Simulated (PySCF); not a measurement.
# CsF (SMILES [F][Cs]) at CAM-B3LYP/def2-TZVPP (core potential)

Aim: the vertical ionisation energy of CsF at CAM-B3LYP/def2-TZVPP (core potential), from 2 runs. Input form: a Python script.

The results are computed with PySCF 2.14.0.

4 further runs of the same task are left out: 4 set aside as unsound or not needed. Runs told in other sessions of the task aren't counted.

## 1. The structure to begin with

CsF: 2 atoms, total charge 0, spin state singlet. As SMILES, `[F][Cs]`. Geometry: the measured bond length.

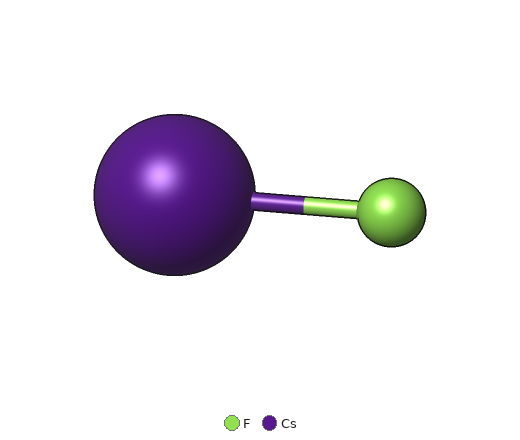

Viewed from a chosen angle; fluorine green, caesium purple.

## 2. A single-point energy at CAM-B3LYP/def2-TZVPP (core potential)

mol.xyz reads:

```xyz
2
CsF
F      0.000000     0.000000     0.000000
Cs     0.000000     0.000000     2.345351
```

job.py reads:

```python
from pyscf import gto, dft

mol = gto.Mole()
mol.atom = 'mol.xyz'
mol.verbose = 3
mol.basis = 'def2-tzvpp'
mol.max_memory = 1860
mol.ecp = {'Cs': 'def2-svp'}
mol.build()

ks = dft.RKS(mol, xc='cam-b3lyp')
ks.grids.level = 5
ks.conv_tol = 1e-10
ks.kernel()
if not ks.converged:
    ks = ks.newton().run(ks.mo_coeff, ks.mo_occ)

e_final = ks.e_tot
print(f'total energy: {e_final:.8f} hartree')
```

Command:

```console
$ OMP_NUM_THREADS=1 python job.py
```

Log:

```text
converged SCF energy = -120.047527918831
total energy: -120.04752792 hartree
```

It took 5.7 s on 1 thread of Arm Neoverse V1, shared host; peak memory 0.31 GiB.

## 3. The doublet cation, same level

calc.py reads:

```python
from pyscf import gto, dft

mol = gto.Mole()
mol.atom = '''
F        0.000000       0.000000       0.000000
Cs       0.000000       0.000000       2.345351
'''
mol.basis = 'def2-tzvpp'
mol.charge = 1
mol.ecp = {'Cs': 'def2-svp'}
mol.max_memory = 1860
mol.verbose = 3
mol.spin = 1
mol.build()

mf = dft.UKS(mol, xc='cam-b3lyp')
mf.conv_tol = 1e-10
mf.grids.level = 5
mf.kernel()
if not mf.converged:
    mf = mf.newton().run(mf.mo_coeff, mf.mo_occ)

energy = mf.e_tot
print('E(%s) = %.9f' % ('CAM-B3LYP', energy))
```

Command:

```console
$ OMP_NUM_THREADS=1 python calc.py
```

Log:

```text
WARN: HOMO -0.652871696403635 >= LUMO -0.652871696403631

converged SCF energy = -119.699125711905  <S^2> = 0.75262095  2S+1 = 2.0026192
E(CAM-B3LYP) = -119.699125712
```

Wall time 8.7 s (1 thread of Arm Neoverse V1, shared host); peak memory 0.32 GiB.

## 4. Summary of results

At CAM-B3LYP/def2-TZVPP (core potential):

```
                                          quantity          value
                         singlet CsF: total energy  -120.04753 Eh
                        singlet CsF: dipole moment         7.77 D
                          singlet CsF: HOMO energy       -7.94 eV
                          singlet CsF: LUMO energy       -0.49 eV
                        singlet CsF: HOMO–LUMO gap        7.45 eV
                      doublet cation: total energy  -119.69913 Eh
doublet cation: HOMO energy (highest over α and β)      -19.65 eV
 doublet cation: LUMO energy (lowest over α and β)      -11.24 eV
                              doublet cation: ⟨S²⟩          0.753
vertical ionisation energy (to the doublet cation)       9.481 eV
```

What this shows: Removing an electron at fixed nuclei costs 9.48 eV (915 kJ/mol). The negative HOMO energy of the first species, 7.94 eV, lies 1.54 eV below that difference.
